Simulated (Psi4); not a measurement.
# SiH₄S₂O: single-point calculation

- system: SiH₄S₂O
- method: TPSSh/6-311+G**, RKS (Psi4 1.11)

The geometry comes from this level: PBE0-D4/def2-TZVP.

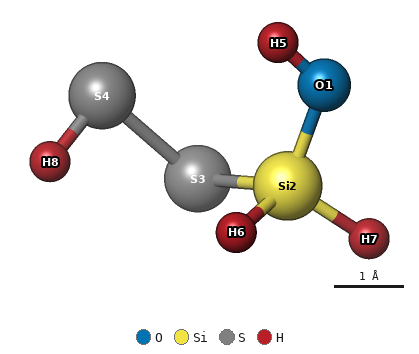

Fig. 1: The structure as given in the input (ball-and-stick view, seen at a tilt; atoms are numbered from 1 in the order of the input).

## Input file (h4os2si.py)
```python
import psi4

psi4.set_memory(1600000000)
psi4.set_num_threads(1)
psi4.set_output_file('psi4.out', False)

mol = psi4.geometry("""
0 1
O      0.267700     1.142800    -1.342000
Si     0.928500     0.284000    -0.115400
S      0.155000    -1.713700     0.018200
S     -1.811500    -1.128300     0.276200
H     -0.681500     1.279900    -1.299000
H      0.669200     0.936800     1.192300
H      2.374700     0.159000    -0.404700
H     -1.810000    -1.017500     1.618400
units angstrom
symmetry c1
""")

psi4.set_options({
    'basis': '6-311+G**',
    'reference': 'rks',
    'scf_type': 'df',
    'guess': 'sadno',
})

e, wfn = psi4.energy("tpssh", molecule=mol, return_wfn=True)
print(f'total energy {e:.8f} hartree = {e * 27.211386:.5f} eV')
```

Launch command:
```bash
python h4os2si.py
```

## The program's output
```
Psi4 1.11 release

   => Loading Basis Set <=

    Name: 6-311+G**
    Role: ORBITAL
    Keyword: BASIS

         ---------------------------------------------------------
                                   SCF
                              RKS Reference
                        1 Threads,   1525 MiB Core
         ---------------------------------------------------------

  ==> Geometry <==

    Molecular point group: c1
    Full point group: C1

    Geometry (in Angstrom), charge = 0, multiplicity = 1:

       Center              X                  Y                   Z               Mass
    ------------   -----------------  -----------------  -----------------  -----------------
         O            0.465530601181     1.707988905912    -1.215463006716    15.994914619570
         SI           1.126330601181     0.849188905912     0.011136993284    27.976926534650
         S            0.352830601181    -1.148511094088     0.144736993284    31.972071174400
         S           -1.613669398819    -0.563111094088     0.402736993284    31.972071174400
         H           -0.483669398819     1.845088905912    -1.172463006716     1.007825032230
         H            0.867030601181     1.501988905912     1.318836993284     1.007825032230
         H            2.572530601181     0.724188905912    -0.278163006716     1.007825032230
         H           -1.612169398819    -0.452311094088     1.744936993284     1.007825032230

  Running in c1 symmetry.

  Rotational constants: A =      0.18499  B =      0.07580  C =      0.05975 [cm^-1]
  Rotational constants: A =   5545.87035  B =   2272.46714  C =   1791.16680 [MHz]
  Nuclear repulsion =  286.065460086064377

  Charge       = 0
  Multiplicity = 1
  Electrons    = 58
  Nalpha       = 29
  Nbeta        = 29

  ==> Algorithm <==

  SCF Algorithm Type is DF.
  DIIS enabled.
  MOM disabled.
  Fractional occupation disabled.
  Guess Type is SADNO.
  Energy threshold   = 1.00e-06
  Density threshold  = 1.00e-06
  Integral threshold = 1.00e-12

  ==> Primary Basis <==

  Basis Set: 6-311+G**
    Blend: 6-311+G**
    Number of shells: 68
    Number of basis functions: 136
    Number of Cartesian functions: 140
    Spherical Harmonics?: true
    Max angular momentum: 2

  ==> DFT Potential <==

   => LibXC <=

    Version 7.1.2

   => Composite Functional: TPSSH <=

    TPSSh Hyb-GGA Exchange-Correlation Functional

    Deriv               =              1
    GGA                 =           TRUE
    Meta                =           TRUE

    Exchange Hybrid     =           TRUE
    MP2 Hybrid          =          FALSE

   => Exchange Functionals <=

    0.9000   Tao, Perdew, Staroverov & Scuseria

   => Exact (HF) Exchange <=

    0.1000               HF

   => Correlation Functionals <=

    1.0000   Tao, Perdew, Staroverov & Scuseria

   => LibXC Density Thresholds  <==

    XC_HYB_MGGA_XC_TPSSH:  1.00E-15

   => Molecular Quadrature <=

    Radial Scheme          =       TREUTLER
    Pruning Scheme         =           NONE
    Nuclear Scheme         =       TREUTLER

    Blocking Scheme        =         OCTREE
    BS radius alpha        =              1
    Pruning alpha          =              1
    Radial Points          =             75
    Spherical Points       =            302
    Total Points           =         174170
    Total Blocks           =           1376
    Max Points             =            256
    Max Functions          =            125
    Weights Tolerance      =       1.00E-15

   => Loading Basis Set <=

    Name: (6-311+G** AUX)
    Role: JKFIT
    Keyword: DF_BASIS_SCF

  ==> Integral Setup <==

  DFHelper Memory: AOs need 0.093 GiB; user supplied 0.093 GiB.
  SCF_SUBTYPE=INCORE selected. In-core MEM_DF algorithm will be used.
  Using in-core AOs.

  ==> MemDFJK: Density-Fitted J/K Matrices <==

    J tasked:                   Yes
    K tasked:                   Yes
    wK tasked:                   No
    Memory [MiB]:                94
    Algorithm:                 Core
    Schwarz Cutoff:           1E-12
    Mask sparsity (%):       6.2933
    Fitting Condition:        1E-10

   => Auxiliary Basis Set <=

  Basis Set: (6-311+G** AUX)
    Blend: HEAVY-AUG-CC-PVTZ-JKFIT
    Number of shells: 196
    Number of basis functions: 662
    Number of Cartesian functions: 811
    Spherical Harmonics?: true
    Max angular momentum: 4

  Cached 50.0% of DFT collocation blocks in 0.596 [GiB].

  Minimum eigenvalue in the overlap matrix is 1.0436051783E-03.
  Reciprocal condition number of the overlap matrix is 1.2617746921E-04.
    Using symmetric orthogonalization.

  ==> Pre-Iterations <==

   -------------------------------------------------------
    Irrep   Nso     Nmo     Nalpha   Nbeta   Ndocc  Nsocc
   -------------------------------------------------------
     A        136     136      29      29      29       0
   -------------------------------------------------------
    Total     136     136      29      29      29       0
   -------------------------------------------------------

  ==> Iterations <==

                           Total Energy        Delta E     RMS |[F,P]|

   @DF-RKS iter   1: -1162.30264444170029   -1.16230e+03   1.52605e-02 DIIS/ADIIS
   @DF-RKS iter   2: -1163.23018867049154   -9.27544e-01   7.12842e-03 DIIS/ADIIS
   @DF-RKS iter   3: -1163.53356922610965   -3.03381e-01   3.90871e-03 DIIS/ADIIS
   @DF-RKS iter   4: -1163.65324149295634   -1.19672e-01   1.58189e-03 DIIS/ADIIS
   @DF-RKS iter   5: -1163.66787821774733   -1.46367e-02   4.12205e-04 DIIS/ADIIS
   @DF-RKS iter   6: -1163.66912646318906   -1.24825e-03   7.43541e-05 DIIS
   @DF-RKS iter   7: -1163.66917361716901   -4.71540e-05   2.78459e-05 DIIS
   @DF-RKS iter   8: -1163.66918113791166   -7.52074e-06   7.72342e-06 DIIS
   @DF-RKS iter   9: -1163.66918176133549   -6.23424e-07   1.48360e-06 DIIS
   @DF-RKS iter  10: -1163.66918178451419   -2.31787e-08   4.90300e-07 DIIS
  Energy and wave function converged.

  ==> Post-Iterations <==

   Electrons on quadrature grid:
      Ntotal   =   58.0000051810 ; deviation = 5.181e-06

    Orbital Energies [Eh]
    ---------------------

    Doubly Occupied:

       1A    -88.750007     2A    -88.730099     3A    -66.018693
       4A    -19.068329     5A     -7.904053     6A     -7.885301
       7A     -5.856268     8A     -5.851478     9A     -5.843829
      10A     -5.837937    11A     -5.831171    12A     -5.826050
      13A     -5.256050    14A     -3.605242    15A     -3.603773
      16A     -3.601769    17A     -1.005424    18A     -0.798242
      19A     -0.658132    20A     -0.556849    21A     -0.471122
      22A     -0.433054    23A     -0.390521    24A     -0.386107
      25A     -0.353331    26A     -0.340365    27A     -0.311062
      28A     -0.261832    29A     -0.253885

    Virtual:

      30A     -0.069997    31A     -0.019767    32A     -0.012087
      33A      0.002905    34A      0.019338    35A      0.033113
      36A      0.040137    37A      0.048803    38A      0.049187
      39A      0.062775    40A      0.069534    41A      0.077683
      42A      0.083205    43A      0.098571    44A      0.102370
      45A      0.112142    46A      0.125095    47A      0.146132
      48A      0.163166    49A      0.184668    50A      0.210211
      51A      0.217980    52A      0.244728    53A      0.257876
      54A      0.265816    55A      0.280654    56A      0.300281
      57A      0.313545    58A      0.316819    59A      0.329894
      60A      0.344613    61A      0.348360    62A      0.399330
      63A      0.403489    64A      0.412779    65A      0.504917
      66A      0.519101    67A      0.542656    68A      0.577624
      69A      0.608627    70A      0.646491    71A      0.665031
      72A      0.689955    73A      0.714798    74A      0.717009
      75A      0.760622    76A      0.800551    77A      0.839236
      78A      0.843746    79A      0.889022    80A      0.923640
      81A      0.948900    82A      1.022027    83A      1.056080
      84A      1.082560    85A      1.094159    86A      1.120811
      87A      1.216690    88A      1.230498    89A      1.308952
      90A      1.362830    91A      1.395844    92A      1.416749
      93A      1.447618    94A      1.472626    95A      1.533169
      96A      1.544493    97A      1.596059    98A      1.649940
      99A      1.703275   100A      1.729735   101A      1.758814
     102A      1.803681   103A      1.861660   104A      1.909677
     105A      1.988976   106A      2.051291   107A      2.122873
     108A      2.150573   109A      2.543456   110A      2.677522
     111A      2.733648   112A      2.773687   113A      2.897108
     114A      3.067062   115A      3.098054   116A      3.319548
     117A      3.820522   118A      4.985250   119A      5.019611
     120A      5.486509   121A      5.665393   122A      7.758442
     123A      7.795764   124A     11.336843   125A     11.400687
     126A     11.445397   127A     17.277788   128A     17.283722
     129A     17.292739   130A     17.323940   131A     17.391754
     132A     17.432904   133A     50.048705   134A    141.392373
     135A    189.268895   136A    189.296573

    Final Occupation by Irrep:
              A
    DOCC [    29 ]
    NA   [    29 ]
    NB   [    29 ]

  @DF-RKS Final Energy: -1163.66918178451419

   => Energetics <=

    Nuclear Repulsion Energy =            286.0654600860643768
    One-Electron Energy =               -2177.3204957611278587
    Two-Electron Energy =                 802.1270217482350517
    DFT Exchange-Correlation Energy =     -74.5411678576858208
    Empirical Dispersion Energy =           0.0000000000000000
    VV10 Nonlocal Energy =                  0.0000000000000000
    Total Energy =                      -1163.6691817845141941

Computation Completed

Properties will be evaluated at   0.000000,   0.000000,   0.000000 [a0]

Properties computed using the SCF density matrix

 Multipole Moments:

 ------------------------------------------------------------------------------------
     Multipole            Electronic (a.u.)      Nuclear  (a.u.)        Total (a.u.)
 ------------------------------------------------------------------------------------

 L = 1.  Multiply by 2.5417464519 to convert [e a0] to [Debye]
 Dipole X            :         -1.5809133            1.2532189           -0.3276945
 Dipole Y            :         -3.0505216            3.3742128            0.3236913
 Dipole Z            :         -0.8994630            1.5211267            0.6216637
 Magnitude           :                                                    0.7737089

 ------------------------------------------------------------------------------------

	total time  =         37 seconds =       0.62 minutes
```

## Standard output
```
total energy -1163.66918178 hartree = -31665.05128 eV
```

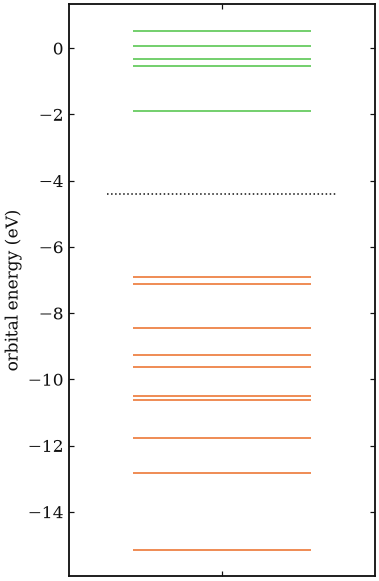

Fig. 2: Orbital energies near the frontier; the dotted line parts filled from empty levels, and levels within 0.02 eV of each other stand side by side. Highest filled −6.91 eV, lowest empty −1.90 eV, 5.01 eV apart.

## Key numbers

| quantity | value |
| --- | --- |
| outcome | converged |
| total energy | −1163.669182 hartree |
| basis functions | 136 |
| HOMO | −6.91 eV |
| LUMO | −1.90 eV |
| dipole moment | 1.97 D |
| hardware | 1 thread of Intel Xeon @ 2.50GHz (Skylake/Cascade Lake), 192 GiB of memory available, shared host |
| wall time | 40 s |
| peak memory | 0.92 GiB |
